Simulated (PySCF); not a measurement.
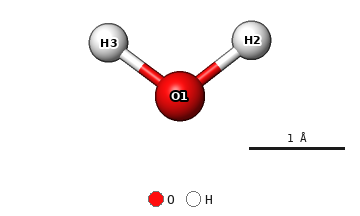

Figure 1. The structure (ball-and-stick view, seen at a tilt; atoms are numbered from 1 in the order of the input). Bond lengths as drawn: H–O 0.96 Å.

## What a change does: excited-state calculation on H₂O

System: H₂O, SMILES O.
Method of the first run: TDDFT LDA/def2-SVPD, vertical, gas phase, core orbitals frozen in the response (PySCF 2.14.0).

The geometry comes from this level: PBE0-D3(BJ)/def2-SVP. Text and figures count atoms from 1; the logs count them from 0 in places.

**The input, the first run**
```
{"job": {"kind": "uv", "xc": "LDA", "basis": "def2-SVPD", "ip": true}, "charge": 0, "multiplicity": 1}
O     -0.384857     0.062357     0.071901
H      0.280395     0.586773    -0.385402
H      0.088052    -0.746330     0.293616
```

The first line tells a small driver script what to run in PySCF; the rest is the geometry in Å.

Launched with:
```bash
OMP_NUM_THREADS=1 python <driver script> task.json out
```

Hardware: 1 CPU thread, shared host.

**Output (the first run)**
```
coarse grid: 2328 points
cycle   1  E = -75.7054307589  dE =  4.402e-02  |g| = 7.163e-01  |ddm| = 1.380e+00
cycle   2  E = -75.2703765913  dE =  4.351e-01  |g| = 1.629e+00  |ddm| = 1.237e+00
cycle   3  E = -75.8042573603  dE = -5.339e-01  |g| = 4.205e-02  |ddm| = 8.733e-01
cycle   4  E = -75.8047117941  dE = -4.544e-04  |g| = 1.080e-02  |ddm| = 4.652e-02
cycle   5  E = -75.8047315326  dE = -1.974e-05  |g| = 2.586e-03  |ddm| = 5.459e-03
cycle   6  E = -75.8047328365  dE = -1.304e-06  |g| = 1.806e-04  |ddm| = 1.431e-03
final grid: 21952 points
cycle   7  E = -75.8197038482  dE = -8.965e-06  |g| = 3.714e-03  |ddm| = 9.083e-03
cycle   8  E = -75.8196963042  dE =  7.544e-06  |g| = 7.425e-03  |ddm| = 5.906e-03
cycle   9  E = -75.8197063951  dE = -1.009e-05  |g| = 2.117e-04  |ddm| = 4.063e-03
cycle  10  E = -75.8197064042  dE = -9.086e-09  |g| = 2.299e-05  |ddm| = 1.636e-04
cycle  11  E = -75.8197064043  dE = -1.019e-10  |g| = 3.690e-06  |ddm| = 1.548e-05
converged SCF energy = -75.8197064043

Static polarisability (au): isotropic 10.198, principal 9.955 10.154 10.485

Singlet excitations
state   eV       nm        f      main configurations
  1   7.0935    174.8   0.05790   H->L 1.00
  2   8.9273    138.9   0.00000   H->L+1 1.00
  3   9.1626    135.3   0.10136   H-1->L 0.97
  4  10.4167    119.0   0.00400   H->L+3 1.00
  5  10.7502    115.3   0.00037   H->L+2 0.92
  6  11.0391    112.3   0.01348   H-1->L+1 0.98
  7  11.3726    109.0   0.00000   H->L+4 1.00
  8  12.1963    101.7   0.04910   H->L+5 0.95
  9  12.3933    100.0   0.00002   H-1->L+2 0.95
 10  12.7500     97.2   0.03801   H-1->L+3 0.90

Triplet excitations (Tamm-Dancoff, eV): 6.7196 8.6766 8.7483 9.9522
Vertical ionisation energy (delta-SCF) = 13.2318 eV
```

The input of the second run differs as follows (lines with − go, lines with + come):
```diff
-"xc": "LDA"
+"xc": "HF"
```

Predict how the results change.

The total energies belong to different methods, so their difference says nothing on which is more stable or more accurate. The HOMO goes from −7.43 to −13.96 eV. The LUMO goes from −0.48 to 2.48 eV. The dipole moment goes from 1.91 to 2.06 D. The lowest excitation goes from 7.09 to 8.97 eV. The strongest computed line goes from 9.16 to 14.51 eV (the strongest in each run, whichever transition that is). The method changes from LDA to HF. Exact exchange removes part of the self-interaction error of semilocal functionals, which pushes filled and empty levels apart. The SCF takes 8 iterations against 11.

**Output (the second run)**
```
final grid: 21952 points
cycle   1  E = -75.9397367808  dE = -1.573e-01  |g| = 4.122e-01  |ddm| = 1.307e+00
cycle   2  E = -75.9641626218  dE = -2.443e-02  |g| = 2.296e-01  |ddm| = 3.835e-01
cycle   3  E = -75.9735234361  dE = -9.361e-03  |g| = 2.710e-02  |ddm| = 1.402e-01
cycle   4  E = -75.9736956268  dE = -1.722e-04  |g| = 5.202e-03  |ddm| = 1.923e-02
cycle   5  E = -75.9737089693  dE = -1.334e-05  |g| = 1.056e-03  |ddm| = 6.114e-03
cycle   6  E = -75.9737097258  dE = -7.565e-07  |g| = 1.902e-04  |ddm| = 1.723e-03
cycle   7  E = -75.9737097518  dE = -2.603e-08  |g| = 2.501e-05  |ddm| = 3.699e-04
cycle   8  E = -75.9737097522  dE = -3.792e-10  |g| = 2.935e-06  |ddm| = 4.230e-05
converged SCF energy = -75.9737097522

Static polarisability (au): isotropic 8.312, principal 7.596 8.279 9.062

Singlet excitations
state   eV       nm        f      main configurations
  1   8.9672    138.3   0.04806   H->L 0.89
  2  10.7149    115.7   0.00000   H->L+1 0.73, H->L+4 0.15, H->L+11 0.10
  3  11.3206    109.5   0.10852   H-1->L 0.84
  4  12.4660     99.5   0.01639   H->L+3 0.91, H->L+7 0.08
  5  12.8702     96.3   0.00589   H->L+2 0.82
  6  13.1151     94.5   0.03300   H-1->L+1 0.82, H-1->L+4 0.08
  7  13.6681     90.7   0.00000   H->L+4 0.73, H->L+1 0.21
  8  14.3731     86.3   0.00651   H-1->L+2 0.86
  9  14.5084     85.5   0.15947   H-2->L 0.90
 10  14.7040     84.3   0.05062   H->L+5 0.80

Triplet excitations (Tamm-Dancoff, eV): 8.2705 10.3282 10.3988 11.4687
Vertical ionisation energy (delta-SCF) = 11.0960 eV
```

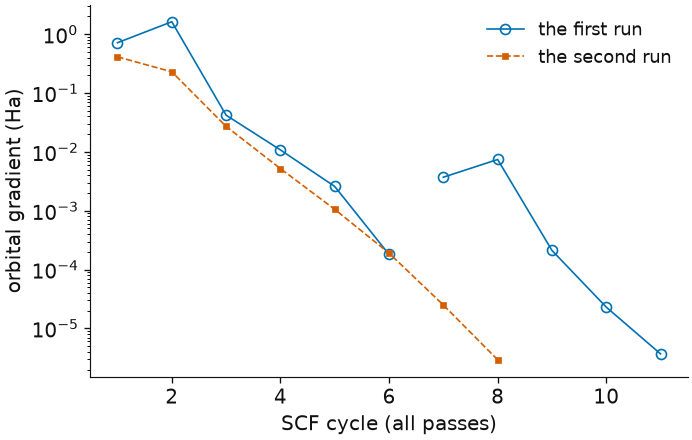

Figure 2. Convergence of the two runs: orbital gradient against the SCF cycle. A break in a curve parts two SCF passes (coarse and final grid). The first run takes 11 cycles in all, and the second run takes 8.

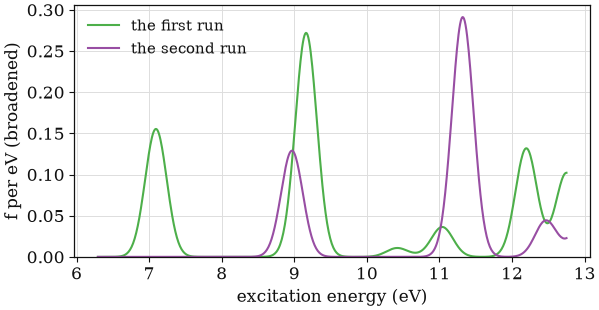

Figure 3. Absorption of the two runs from their computed states, each broadened by a Gaussian of 0.35 eV full width; the range ends where the shorter list of states ends.

**The two runs side by side**

```csv
quantity,the first run,the second run
outcome,converged,converged
total energy (hartree),−75.819706,−75.973710
HOMO (eV),−7.43,−13.96
LUMO (eV),−0.48,2.48
dipole moment (D),1.91,2.06
lowest excitation (eV),7.09,8.97
SCF iterations,11,8
strongest computed line (eV),9.16,14.51
basis functions,39,39
```

Wall times with 3 atoms in the input: TDDFT HF/def2-SVPD, 0.18 s; TDDFT LDA/def2-SVPD, 0.59 s. They ran on one thread of Arm Neoverse V1. The times give a sense of scale, and aren't a controlled comparison. The machines were shared with other jobs.
